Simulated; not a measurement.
Molecular dynamics, with input and output: SiH₄Cl₂O (part 1 of 5)

System: SiH₄Cl₂O.
Method: RKS BLYP-D4/6-31G*.

It belongs to a series of runs on one base structure; here: dynamics from the highest image of the converged band. Figures and captions count atoms from 1; the log counts them from 0 in places.

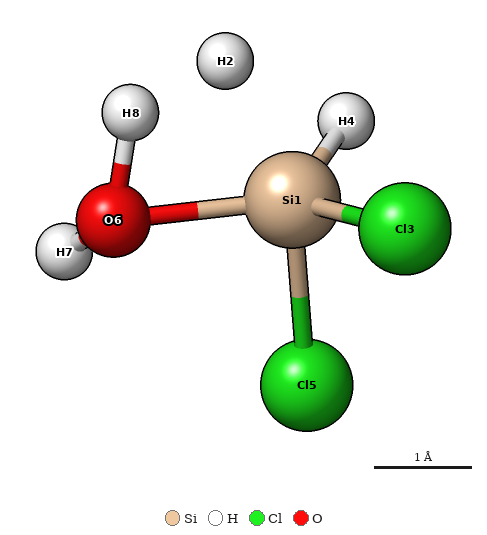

**Figure 1.** The input geometry (ball-and-stick view, seen at a tilt; atoms are numbered from 1 in the order of the input). Bond lengths as drawn: Cl–Si 2.09 to 2.16 Å, H–O 0.99 to 1.16 Å, H–Si 1.48 Å and O–Si 1.87 Å.

Key numbers

- outcome: finished
- mean temperature over the second half: 1330 K
- trajectory: 200 steps, 100 fs
- ensemble: nve
- temperature in the input: 100.0 K
- time step: 0.5 fs
- potential energy (last step): −35034.9611 eV
- mean-field energy (last step): −35034.6098 eV
- largest force (length of the vector) (last step): 1.009 eV/Å
- hardware: 1 thread of Arm Neoverse V1, 24 GiB of memory available, shared host
- wall time: 8.7 min
- peak memory: 0.11 GiB

Remarks

So short a trajectory is not equilibrated.

Input file
```yaml
crystal:
  periodic: [false, false, false]
  atoms:
    - { symbol: Si, position_ang: [0.179312, -0.274187, -0.07788] }
    - { symbol: H, position_ang: [0.945734, 0.327634, 1.359806] }
    - { symbol: Cl, position_ang: [1.707621, 0.486828, -1.276789] }
    - { symbol: H, position_ang: [-0.989005, 0.594298, 0.210492] }
    - { symbol: Cl, position_ang: [-0.798164, -1.625107, -1.444916] }
    - { symbol: O, position_ang: [0.591141, -1.702762, 1.064292] }
    - { symbol: H, position_ang: [-0.116194, -2.362681, 1.269283] }
    - { symbol: H, position_ang: [0.826055, -0.763524, 1.700111] }
basis:
  gaussian: { orbitals: "6-31G*" }
hamiltonian:
  xc: blyp
  dispersion: d4
md:
  timestep: 0.5
  n_steps: 200
  ensemble: nve
  temperature: 100.0
  initial_velocities: maxwell_boltzmann
  seed: 7326
```

Command:
```bash
dft run input.yaml --threads 1 --pin off --max-ram 2048MiB --backend cpu --events-out ev --progress --plain --runs-dir out
```

The program's output
```
Engine: dft, aarch64-unknown-linux-gnu
Functional definition: BLYP
  parameter beta = 0.0042
  parameter a = 0.04918
  parameter b = 0.132
  parameter c = 0.2533
  parameter d = 0.349
  exchange = b88_x(beta = beta)
  correlation = lyp_c(a = a, b = b, c = c, d = d)
979 factors; their error is unknown
mean field evaluation 1: about -35029.0753 eV, gradient 4.9e1 eV
mean field evaluation 2: about -35012.4034 eV, gradient 1.1e2 eV
mean field evaluation 4: about -35033.3006 eV, gradient 3.9e0 eV
mean field evaluation 8: about -35033.2848 eV, gradient 1.3e-1 eV
mean field evaluation 16: about -35033.2848 eV, gradient 3.0e-5 eV
mean field -35033.28481040 eV, -1287.4494703690 hartree, gradient 3.0e-5 eV, S^2 0.000000; 0 other end points of the search recorded, 0 dependent functions left out
the calculation of the forces begins
reference -35033.28512579 eV, -1287.4494819594 hartree; 30, 30 occupied and 50, 50 virtual orbitals, 979 factors
md step     0: t =     0.00 fs  T =   100.0 K  F+E_penalty+E_count = -35033.72617273 eV  E_kin = 0.077556 eV  conserved = -35033.64861673 eV  (26 SCF iters)
these checks for a lower state are left out or cut short: starts, cluster_reference, orbital_swaps, neighbouring_geometries, increment
979 factors; their error is unknown
mean field -35033.28371179 eV, -1287.4494299955 hartree, gradient 9.2e-6 eV, S^2 0.000000; 0 other end points of the search recorded, 0 dependent functions left out
the calculation of the forces begins
reference -35033.28402703 eV, -1287.4494415804 hartree; 30, 30 occupied and 50, 50 virtual orbitals, 979 factors
md step     1: t =     0.50 fs  T =    98.5 K  F+E_penalty+E_count = -35033.72498101 eV  E_kin = 0.076392 eV  conserved = -35033.64858946 eV  (28 SCF iters)
[... from here on the SCF iterations and repeated set-up lines of each step are left out, up to the last step ...]
md step     2: t =     1.00 fs  T =    94.4 K  F+E_penalty+E_count = -35033.72175318 eV  E_kin = 0.073223 eV  conserved = -35033.64852972 eV  (29 SCF iters)
md step     3: t =     1.50 fs  T =    88.9 K  F+E_penalty+E_count = -35033.71740855 eV  E_kin = 0.068948 eV  conserved = -35033.64846095 eV  (28 SCF iters)
md step     4: t =     2.00 fs  T =    83.3 K  F+E_penalty+E_count = -35033.71301994 eV  E_kin = 0.064614 eV  conserved = -35033.64840568 eV  (28 SCF iters)
md step     5: t =     2.50 fs  T =    78.8 K  F+E_penalty+E_count = -35033.70945596 eV  E_kin = 0.061077 eV  conserved = -35033.64837942 eV  (22 SCF iters)
md step     6: t =     3.00 fs  T =    75.7 K  F+E_penalty+E_count = -35033.70713136 eV  E_kin = 0.058744 eV  conserved = -35033.64838753 eV  (29 SCF iters)
md step     7: t =     3.50 fs  T =    74.1 K  F+E_penalty+E_count = -35033.70591926 eV  E_kin = 0.057494 eV  conserved = -35033.64842482 eV  (28 SCF iters)
md step     8: t =     4.00 fs  T =    73.2 K  F+E_penalty+E_count = -35033.70523852 eV  E_kin = 0.056763 eV  conserved = -35033.64847585 eV  (28 SCF iters)
md step     9: t =     4.50 fs  T =    71.9 K  F+E_penalty+E_count = -35033.70430089 eV  E_kin = 0.055782 eV  conserved = -35033.64851862 eV  (29 SCF iters)
md step    10: t =     5.00 fs  T =    69.5 K  F+E_penalty+E_count = -35033.70245917 eV  E_kin = 0.053928 eV  conserved = -35033.64853110 eV  (28 SCF iters)
md step    11: t =     5.50 fs  T =    65.8 K  F+E_penalty+E_count = -35033.69954647 eV  E_kin = 0.051046 eV  conserved = -35033.64850080 eV  (28 SCF iters)
md step    12: t =     6.00 fs  T =    61.4 K  F+E_penalty+E_count = -35033.69605692 eV  E_kin = 0.047622 eV  conserved = -35033.64843481 eV  (29 SCF iters)
md step    13: t =     6.50 fs  T =    57.6 K  F+E_penalty+E_count = -35033.69303260 eV  E_kin = 0.044673 eV  conserved = -35033.64835912 eV  (28 SCF iters)
md step    14: t =     7.00 fs  T =    55.9 K  F+E_penalty+E_count = -35033.69165432 eV  E_kin = 0.043346 eV  conserved = -35033.64830864 eV  (28 SCF iters)
md step    15: t =     7.50 fs  T =    57.3 K  F+E_penalty+E_count = -35033.69270931 eV  E_kin = 0.044402 eV  conserved = -35033.64830687 eV  (28 SCF iters)
md step    16: t =     8.00 fs  T =    61.7 K  F+E_penalty+E_count = -35033.69623575 eV  E_kin = 0.047885 eV  conserved = -35033.64835117 eV  (28 SCF iters)
md step    17: t =     8.50 fs  T =    68.5 K  F+E_penalty+E_count = -35033.70156310 eV  E_kin = 0.053149 eV  conserved = -35033.64841449 eV  (28 SCF iters)
md step    18: t =     9.00 fs  T =    76.4 K  F+E_penalty+E_count = -35033.70772176 eV  E_kin = 0.059259 eV  conserved = -35033.64846276 eV  (27 SCF iters)
md step    19: t =     9.50 fs  T =    84.4 K  F+E_penalty+E_count = -35033.71396828 eV  E_kin = 0.065495 eV  conserved = -35033.64847327 eV  (27 SCF iters)
md step    20: t =    10.00 fs  T =    92.4 K  F+E_penalty+E_count = -35033.72014221 eV  E_kin = 0.071698 eV  conserved = -35033.64844410 eV  (27 SCF iters)
md step    21: t =    10.50 fs  T =   101.0 K  F+E_penalty+E_count = -35033.72671138 eV  E_kin = 0.078321 eV  conserved = -35033.64839022 eV  (27 SCF iters)
md step    22: t =    11.00 fs  T =   111.2 K  F+E_penalty+E_count = -35033.73454785 eV  E_kin = 0.086213 eV  conserved = -35033.64833451 eV  (27 SCF iters)
md step    23: t =    11.50 fs  T =   124.1 K  F+E_penalty+E_count = -35033.74457379 eV  E_kin = 0.096275 eV  conserved = -35033.64829853 eV  (28 SCF iters)
md step    24: t =    12.00 fs  T =   140.7 K  F+E_penalty+E_count = -35033.75742168 eV  E_kin = 0.109125 eV  conserved = -35033.64829626 eV  (28 SCF iters)
md step    25: t =    12.50 fs  T =   161.0 K  F+E_penalty+E_count = -35033.77320720 eV  E_kin = 0.124875 eV  conserved = -35033.64833174 eV  (27 SCF iters)
md step    26: t =    13.00 fs  T =   184.5 K  F+E_penalty+E_count = -35033.79146161 eV  E_kin = 0.143063 eV  conserved = -35033.64839891 eV  (27 SCF iters)
md step    27: t =    13.50 fs  T =   209.8 K  F+E_penalty+E_count = -35033.81123285 eV  E_kin = 0.162751 eV  conserved = -35033.64848168 eV  (27 SCF iters, 3 dispersion substeps)
md step    28: t =    14.00 fs  T =   235.7 K  F+E_penalty+E_count = -35033.83133776 eV  E_kin = 0.182780 eV  conserved = -35033.64855817 eV  (28 SCF iters, 3 dispersion substeps)
md step    29: t =    14.50 fs  T =   260.6 K  F+E_penalty+E_count = -35033.85070751 eV  E_kin = 0.202101 eV  conserved = -35033.64860653 eV  (28 SCF iters, 3 dispersion substeps)
md step    30: t =    15.00 fs  T =   283.8 K  F+E_penalty+E_count = -35033.86872018 eV  E_kin = 0.220105 eV  conserved = -35033.64861484 eV  (28 SCF iters, 3 dispersion substeps)
md step    31: t =    15.50 fs  T =   305.3 K  F+E_penalty+E_count = -35033.88537484 eV  E_kin = 0.236785 eV  conserved = -35033.64858973 eV  (27 SCF iters, 3 dispersion substeps)
md step    32: t =    16.00 fs  T =   325.7 K  F+E_penalty+E_count = -35033.90118191 eV  E_kin = 0.252625 eV  conserved = -35033.64855693 eV  (28 SCF iters, 3 dispersion substeps)
md step    33: t =    16.50 fs  T =   345.8 K  F+E_penalty+E_count = -35033.91676524 eV  E_kin = 0.268216 eV  conserved = -35033.64854961 eV  (28 SCF iters, 3 dispersion substeps)
md step    34: t =    17.00 fs  T =   365.9 K  F+E_penalty+E_count = -35033.93235783 eV  E_kin = 0.283769 eV  conserved = -35033.64858901 eV  (28 SCF iters, 3 dispersion substeps)
md step    35: t =    17.50 fs  T =   385.3 K  F+E_penalty+E_count = -35033.94748841 eV  E_kin = 0.298821 eV  conserved = -35033.64866732 eV  (27 SCF iters, 3 dispersion substeps)
md step    36: t =    18.00 fs  T =   402.7 K  F+E_penalty+E_count = -35033.96109016 eV  E_kin = 0.312337 eV  conserved = -35033.64875322 eV  (28 SCF iters, 3 dispersion substeps)
md step    37: t =    18.50 fs  T =   416.7 K  F+E_penalty+E_count = -35033.97198535 eV  E_kin = 0.323179 eV  conserved = -35033.64880601 eV  (27 SCF iters, 3 dispersion substeps)
md step    38: t =    19.00 fs  T =   426.4 K  F+E_penalty+E_count = -35033.97949173 eV  E_kin = 0.330692 eV  conserved = -35033.64879987 eV  (26 SCF iters, 3 dispersion substeps)
md step    39: t =    19.50 fs  T =   432.1 K  F+E_penalty+E_count = -35033.98382816 eV  E_kin = 0.335096 eV  conserved = -35033.64873227 eV  (27 SCF iters, 3 dispersion substeps)
md step    40: t =    20.00 fs  T =   435.2 K  F+E_penalty+E_count = -35033.98616277 eV  E_kin = 0.337542 eV  conserved = -35033.64862072 eV  (28 SCF iters, 3 dispersion substeps)
md step    41: t =    20.50 fs  T =   438.2 K  F+E_penalty+E_count = -35033.98833360 eV  E_kin = 0.339839 eV  conserved = -35033.64849505 eV  (28 SCF iters, 3 dispersion substeps)
md step    42: t =    21.00 fs  T =   443.5 K  F+E_penalty+E_count = -35033.99237839 eV  E_kin = 0.343991 eV  conserved = -35033.64838709 eV  (28 SCF iters, 3 dispersion substeps)
md step    43: t =    21.50 fs  T =   453.5 K  F+E_penalty+E_count = -35034.00003523 eV  E_kin = 0.351714 eV  conserved = -35033.64832151 eV  (28 SCF iters, 3 dispersion substeps)
md step    44: t =    22.00 fs  T =   469.4 K  F+E_penalty+E_count = -35034.01234560 eV  E_kin = 0.364034 eV  conserved = -35033.64831159 eV  (27 SCF iters, 3 dispersion substeps)
md step    45: t =    22.50 fs  T =   491.4 K  F+E_penalty+E_count = -35034.02944057 eV  E_kin = 0.381084 eV  conserved = -35033.64835692 eV  (28 SCF iters, 3 dispersion substeps)
md step    46: t =    23.00 fs  T =   518.5 K  F+E_penalty+E_count = -35034.05055288 eV  E_kin = 0.402110 eV  conserved = -35033.64844284 eV  (28 SCF iters, 3 dispersion substeps)
md step    47: t =    23.50 fs  T =   548.9 K  F+E_penalty+E_count = -35034.07425391 eV  E_kin = 0.425710 eV  conserved = -35033.64854351 eV  (28 SCF iters, 3 dispersion substeps)
md step    48: t =    24.00 fs  T =   580.5 K  F+E_penalty+E_count = -35034.09885981 eV  E_kin = 0.450230 eV  conserved = -35033.64863013 eV  (28 SCF iters, 3 dispersion substeps)
md step    49: t =    24.50 fs  T =   611.4 K  F+E_penalty+E_count = -35034.12288424 eV  E_kin = 0.474204 eV  conserved = -35033.64868054 eV  (28 SCF iters, 3 dispersion substeps)
md step    50: t =    25.00 fs  T =   640.4 K  F+E_penalty+E_count = -35034.14537852 eV  E_kin = 0.496687 eV  conserved = -35033.64869105 eV  (28 SCF iters, 3 dispersion substeps)
md step    51: t =    25.50 fs  T =   667.0 K  F+E_penalty+E_count = -35034.16600498 eV  E_kin = 0.517328 eV  conserved = -35033.64867701 eV  (28 SCF iters, 3 dispersion substeps)
md step    52: t =    26.00 fs  T =   691.3 K  F+E_penalty+E_count = -35034.18481346 eV  E_kin = 0.536148 eV  conserved = -35033.64866588 eV  (28 SCF iters, 3 dispersion substeps)
md step    53: t =    26.50 fs  T =   713.3 K  F+E_penalty+E_count = -35034.20184789 eV  E_kin = 0.553169 eV  conserved = -35033.64867871 eV  (28 SCF iters, 3 dispersion substeps)
md step    54: t =    27.00 fs  T =   732.5 K  F+E_penalty+E_count = -35034.21684544 eV  E_kin = 0.568130 eV  conserved = -35033.64871551 eV  (28 SCF iters, 3 dispersion substeps)
md step    55: t =    27.50 fs  T =   748.5 K  F+E_penalty+E_count = -35034.22924158 eV  E_kin = 0.580487 eV  conserved = -35033.64875434 eV  (28 SCF iters, 3 dispersion substeps)
md step    56: t =    28.00 fs  T =   760.4 K  F+E_penalty+E_count = -35034.23849041 eV  E_kin = 0.589724 eV  conserved = -35033.64876664 eV  (28 SCF iters, 3 dispersion substeps)
md step    57: t =    28.50 fs  T =   768.2 K  F+E_penalty+E_count = -35034.24448855 eV  E_kin = 0.595756 eV  conserved = -35033.64873303 eV  (27 SCF iters, 3 dispersion substeps)
md step    58: t =    29.00 fs  T =   772.6 K  F+E_penalty+E_count = -35034.24784773 eV  E_kin = 0.599192 eV  conserved = -35033.64865571 eV  (28 SCF iters, 3 dispersion substeps)
md step    59: t =    29.50 fs  T =   775.3 K  F+E_penalty+E_count = -35034.24986103 eV  E_kin = 0.601308 eV  conserved = -35033.64855279 eV  (28 SCF iters, 3 dispersion substeps)
md step    60: t =    30.00 fs  T =   778.5 K  F+E_penalty+E_count = -35034.25220522 eV  E_kin = 0.603754 eV  conserved = -35033.64845157 eV  (28 SCF iters, 3 dispersion substeps)
md step    61: t =    30.50 fs  T =   784.1 K  F+E_penalty+E_count = -35034.25650818 eV  E_kin = 0.608130 eV  conserved = -35033.64837798 eV  (28 SCF iters, 3 dispersion substeps)
md step    62: t =    31.00 fs  T =   793.7 K  F+E_penalty+E_count = -35034.26393688 eV  E_kin = 0.615587 eV  conserved = -35033.64834949 eV  (27 SCF iters, 3 dispersion substeps)
md step    63: t =    31.50 fs  T =   807.9 K  F+E_penalty+E_count = -35034.27491482 eV  E_kin = 0.626542 eV  conserved = -35033.64837233 eV  (27 SCF iters, 3 dispersion substeps)
md step    64: t =    32.00 fs  T =   826.0 K  F+E_penalty+E_count = -35034.28902429 eV  E_kin = 0.640585 eV  conserved = -35033.64843964 eV  (27 SCF iters, 3 dispersion substeps)
md step    65: t =    32.50 fs  T =   846.6 K  F+E_penalty+E_count = -35034.30511704 eV  E_kin = 0.656583 eV  conserved = -35033.64853421 eV  (27 SCF iters, 3 dispersion substeps)
md step    66: t =    33.00 fs  T =   867.7 K  F+E_penalty+E_count = -35034.32161204 eV  E_kin = 0.672984 eV  conserved = -35033.64862848 eV  (27 SCF iters, 3 dispersion substeps)
md step    67: t =    33.50 fs  T =   887.4 K  F+E_penalty+E_count = -35034.33693356 eV  E_kin = 0.688239 eV  conserved = -35033.64869416 eV  (27 SCF iters, 3 dispersion substeps)
md step    68: t =    34.00 fs  T =   904.2 K  F+E_penalty+E_count = -35034.34995843 eV  E_kin = 0.701246 eV  conserved = -35033.64871271 eV  (27 SCF iters, 3 dispersion substeps)
md step    69: t =    34.50 fs  T =   917.5 K  F+E_penalty+E_count = -35034.36029875 eV  E_kin = 0.711611 eV  conserved = -35033.64868765 eV  (27 SCF iters, 3 dispersion substeps)
md step    70: t =    35.00 fs  T =   927.8 K  F+E_penalty+E_count = -35034.36824839 eV  E_kin = 0.719602 eV  conserved = -35033.64864647 eV  (27 SCF iters, 3 dispersion substeps)
md step    71: t =    35.50 fs  T =   935.8 K  F+E_penalty+E_count = -35034.37436911 eV  E_kin = 0.725742 eV  conserved = -35033.64862675 eV  (27 SCF iters, 3 dispersion substeps)
md step    72: t =    36.00 fs  T =   941.6 K  F+E_penalty+E_count = -35034.37892766 eV  E_kin = 0.730276 eV  conserved = -35033.64865172 eV  (27 SCF iters, 3 dispersion substeps)
md step    73: t =    36.50 fs  T =   944.9 K  F+E_penalty+E_count = -35034.38155153 eV  E_kin = 0.732840 eV  conserved = -35033.64871189 eV  (27 SCF iters, 3 dispersion substeps)
md step    74: t =    37.00 fs  T =   944.6 K  F+E_penalty+E_count = -35034.38137004 eV  E_kin = 0.732601 eV  conserved = -35033.64876953 eV  (27 SCF iters, 3 dispersion substeps)
md step    75: t =    37.50 fs  T =   939.7 K  F+E_penalty+E_count = -35034.37757435 eV  E_kin = 0.728791 eV  conserved = -35033.64878318 eV  (27 SCF iters, 3 dispersion substeps)
md step    76: t =    38.00 fs  T =   930.0 K  F+E_penalty+E_count = -35034.37003635 eV  E_kin = 0.721303 eV  conserved = -35033.64873303 eV  (27 SCF iters, 3 dispersion substeps)
md step    77: t =    38.50 fs  T =   916.7 K  F+E_penalty+E_count = -35034.35961074 eV  E_kin = 0.710980 eV  conserved = -35033.64863040 eV  (27 SCF iters, 3 dispersion substeps)
md step    78: t =    39.00 fs  T =   901.9 K  F+E_penalty+E_count = -35034.34797282 eV  E_kin = 0.699466 eV  conserved = -35033.64850704 eV  (27 SCF iters, 3 dispersion substeps)
md step    79: t =    39.50 fs  T =   888.0 K  F+E_penalty+E_count = -35034.33711845 eV  E_kin = 0.688717 eV  conserved = -35033.64840142 eV  (27 SCF iters, 3 dispersion substeps)
md step    80: t =    40.00 fs  T =   877.3 K  F+E_penalty+E_count = -35034.32876397 eV  E_kin = 0.680421 eV  conserved = -35033.64834325 eV  (26 SCF iters, 3 dispersion substeps)
md step    81: t =    40.50 fs  T =   871.0 K  F+E_penalty+E_count = -35034.32387535 eV  E_kin = 0.675530 eV  conserved = -35033.64834543 eV  (27 SCF iters, 3 dispersion substeps)
md step    82: t =    41.00 fs  T =   869.1 K  F+E_penalty+E_count = -35034.32245404 eV  E_kin = 0.674051 eV  conserved = -35033.64840296 eV  (27 SCF iters, 3 dispersion substeps)
md step    83: t =    41.50 fs  T =   870.5 K  F+E_penalty+E_count = -35034.32360847 eV  E_kin = 0.675113 eV  conserved = -35033.64849538 eV  (27 SCF iters, 3 dispersion substeps)
md step    84: t =    42.00 fs  T =   873.3 K  F+E_penalty+E_count = -35034.32587550 eV  E_kin = 0.677284 eV  conserved = -35033.64859183 eV  (26 SCF iters, 3 dispersion substeps)
md step    85: t =    42.50 fs  T =   875.6 K  F+E_penalty+E_count = -35034.32771109 eV  E_kin = 0.679052 eV  conserved = -35033.64865880 eV  (26 SCF iters, 3 dispersion substeps)
md step    86: t =    43.00 fs  T =   876.0 K  F+E_penalty+E_count = -35034.32802589 eV  E_kin = 0.679356 eV  conserved = -35033.64866959 eV  (27 SCF iters, 3 dispersion substeps)
md step    87: t =    43.50 fs  T =   874.2 K  F+E_penalty+E_count = -35034.32659847 eV  E_kin = 0.677981 eV  conserved = -35033.64861750 eV  (27 SCF iters, 3 dispersion substeps)
md step    88: t =    44.00 fs  T =   871.2 K  F+E_penalty+E_count = -35034.32417360 eV  E_kin = 0.675649 eV  conserved = -35033.64852443 eV  (27 SCF iters, 3 dispersion substeps)
md step    89: t =    44.50 fs  T =   868.7 K  F+E_penalty+E_count = -35034.32212652 eV  E_kin = 0.673692 eV  conserved = -35033.64843463 eV  (27 SCF iters, 3 dispersion substeps)
md step    90: t =    45.00 fs  T =   868.3 K  F+E_penalty+E_count = -35034.32178256 eV  E_kin = 0.673387 eV  conserved = -35033.64839548 eV  (26 SCF iters, 3 dispersion substeps)
md step    91: t =    45.50 fs  T =   870.7 K  F+E_penalty+E_count = -35034.32371160 eV  E_kin = 0.675283 eV  conserved = -35033.64842890 eV  (27 SCF iters, 3 dispersion substeps)
md step    92: t =    46.00 fs  T =   875.4 K  F+E_penalty+E_count = -35034.32740918 eV  E_kin = 0.678894 eV  conserved = -35033.64851551 eV  (26 SCF iters, 3 dispersion substeps)
md step    93: t =    46.50 fs  T =   880.6 K  F+E_penalty+E_count = -35034.33157110 eV  E_kin = 0.682961 eV  conserved = -35033.64861043 eV  (27 SCF iters, 3 dispersion substeps)
md step    94: t =    47.00 fs  T =   884.7 K  F+E_penalty+E_count = -35034.33477359 eV  E_kin = 0.686105 eV  conserved = -35033.64866882 eV  (27 SCF iters, 3 dispersion substeps)
md step    95: t =    47.50 fs  T =   886.4 K  F+E_penalty+E_count = -35034.33615312 eV  E_kin = 0.687484 eV  conserved = -35033.64866954 eV  (27 SCF iters, 3 dispersion substeps)
md step    96: t =    48.00 fs  T =   886.0 K  F+E_penalty+E_count = -35034.33573131 eV  E_kin = 0.687110 eV  conserved = -35033.64862130 eV  (27 SCF iters, 3 dispersion substeps)
md step    97: t =    48.50 fs  T =   884.2 K  F+E_penalty+E_count = -35034.33429009 eV  E_kin = 0.685738 eV  conserved = -35033.64855212 eV  (27 SCF iters, 3 dispersion substeps)
md step    98: t =    49.00 fs  T =   882.5 K  F+E_penalty+E_count = -35034.33294001 eV  E_kin = 0.684446 eV  conserved = -35033.64849422 eV  (28 SCF iters, 3 dispersion substeps)
md step    99: t =    49.50 fs  T =   882.1 K  F+E_penalty+E_count = -35034.33261187 eV  E_kin = 0.684140 eV  conserved = -35033.64847228 eV  (27 SCF iters, 3 dispersion substeps)
md step   100: t =    50.00 fs  T =   883.5 K  F+E_penalty+E_count = -35034.33366715 eV  E_kin = 0.685172 eV  conserved = -35033.64849548 eV  (28 SCF iters, 3 dispersion substeps)
md step   101: t =    50.50 fs  T =   886.1 K  F+E_penalty+E_count = -35034.33574801 eV  E_kin = 0.687192 eV  conserved = -35033.64855582 eV  (28 SCF iters, 3 dispersion substeps)
md step   102: t =    51.00 fs  T =   888.7 K  F+E_penalty+E_count = -35034.33790635 eV  E_kin = 0.689277 eV  conserved = -35033.64862885 eV  (28 SCF iters, 3 dispersion substeps)
```
